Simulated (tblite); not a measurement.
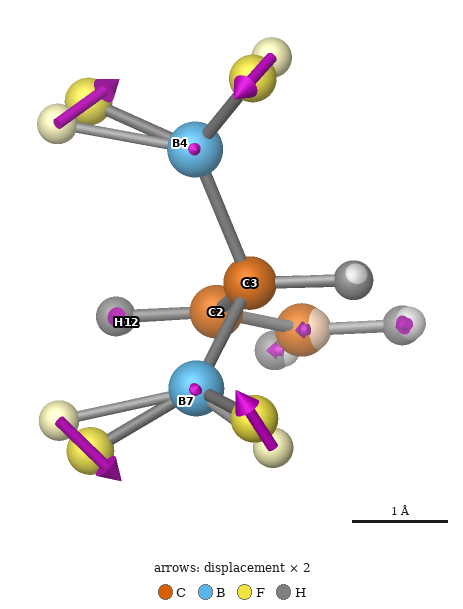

A relaxation of C₃H₄B₂F₄. The starting structure is drawn faded, the final one solid; purple arrows show the displacements, magnified 2 times. The two geometries are superimposed by the best rigid fit.

A ball-and-stick model, seen from a free direction.

Level of theory: GFN2-xTB geometry optimisation, gas phase in tblite. 

Q: Which element moves most?

A: Fluorine: up to 0.48 Å, against 0.11 Å for hydrogen.

Q: Describe the change and its energy.

A: The largest moves after the best rigid fit, 0.48 Å, are those of F atoms. By element the largest moves are F 0.48 Å, H 0.11 Å, C 0.08 Å, B 0.05 Å. Some distances before and after: B–F 1.463 → 1.313 Å, B–F 1.435 → 1.314 Å, C–H 1.101 → 1.080 Å, C–H 1.114 → 1.095 Å. Among the angles between lasting bonds that change: F–B–F 119.4° → 114.4°, C–B–F 119.6° → 123.3°, C–C–H 118.6° → 115.3°. Groups turn about B–C by about 20°, B–C by about 20°. The energy falls by 1.375 eV in 52 geometry steps.

The GFN2-xTB geometry optimisation behind this (13 atoms in its input) needed 1.6 s (wall time) on one thread of Intel Xeon at 2.5 GHz, with a peak memory of 0.18 GiB. The host was shared with other jobs, which can slow a run.
